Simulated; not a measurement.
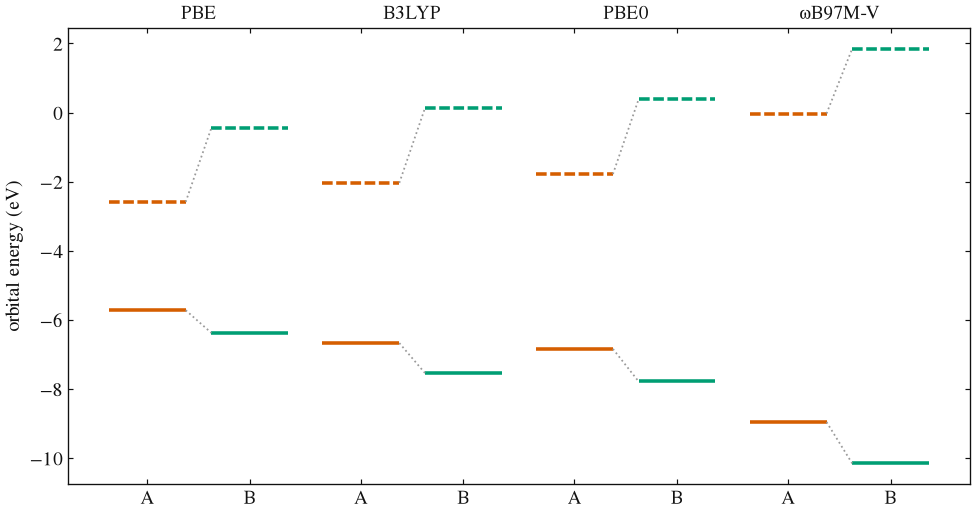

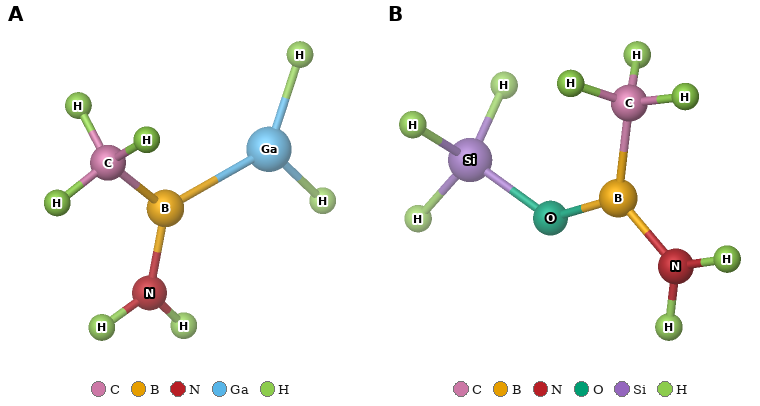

One change: A, CH₇BGaN (SMILES C[B](N)[GaH2]), becomes B, CH₈BNOSi (SMILES CB(N)O[SiH3]). GaH₂ on B is replaced by SiH₃O (bound through O). HOMO (solid) and LUMO (dashed) computed in def2-TZVPP at PBE0-D4/def2-TZVP geometries, both minima by their frequencies, gas phase. Empty levels above zero depend strongly on the basis.

Q: What does the change do to HOMO and LUMO?

A: PBE: the HOMO falls by 0.66 eV, the LUMO rises by 2.14 eV, and the separation goes from 3.14 to 5.93 eV. B3LYP: the HOMO falls by 0.87 eV, the LUMO rises by 2.16 eV, and the separation goes from 4.64 to 7.67 eV. PBE0: the HOMO falls by 0.94 eV, the LUMO rises by 2.16 eV, and the separation goes from 5.06 to 8.16 eV. ωB97M-V: the HOMO falls by 1.20 eV, the LUMO rises by 1.88 eV, and the separation goes from 8.93 to 12.00 eV.

Q: Do the functionals agree on the effect?

A: They agree on the direction for both levels; the HOMO shift lies between −1.20 and −0.66 eV and the LUMO shift between 1.88 and 2.16 eV, while the separations themselves differ by up to 6.1 eV between functionals.

Note: one conformer of each flexible molecule.
